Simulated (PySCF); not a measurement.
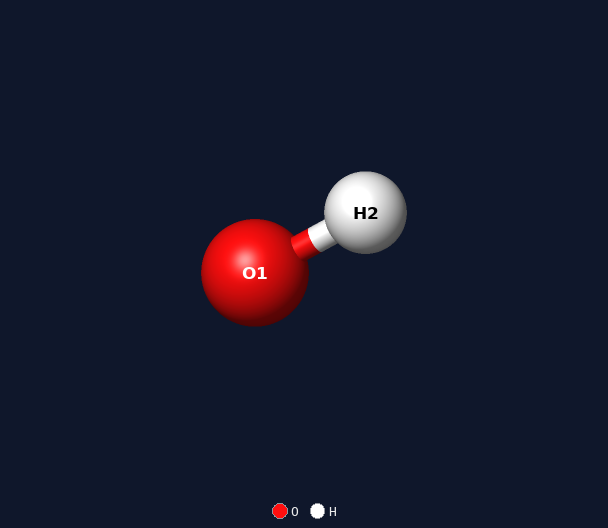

Charge 0, doublet. The computed structure is the end point of a GFN2-xTB optimisation. No frequency run is at hand to confirm it as a minimum. Level of theory: UKS B3LYP, pcH-1 on H O, non-relativistic (PySCF 2.14.0).

Give the isotropic hyperfine couplings (Fermi-contact term alone) of O1, H2.

| atom | isotope | a_iso (MHz) |
| --- | --- | --- |
| O1 | 17O | −42.8 |
| H2 | 1H | −67.6 |

The run warned: orbitally degenerate or nearly so: second-order g, spin-orbit hyperfine and D do not apply.

Timing: the PySCF run behind this (2 atoms in its input) needed 0.7 s of wall time on one thread (processor not recorded).
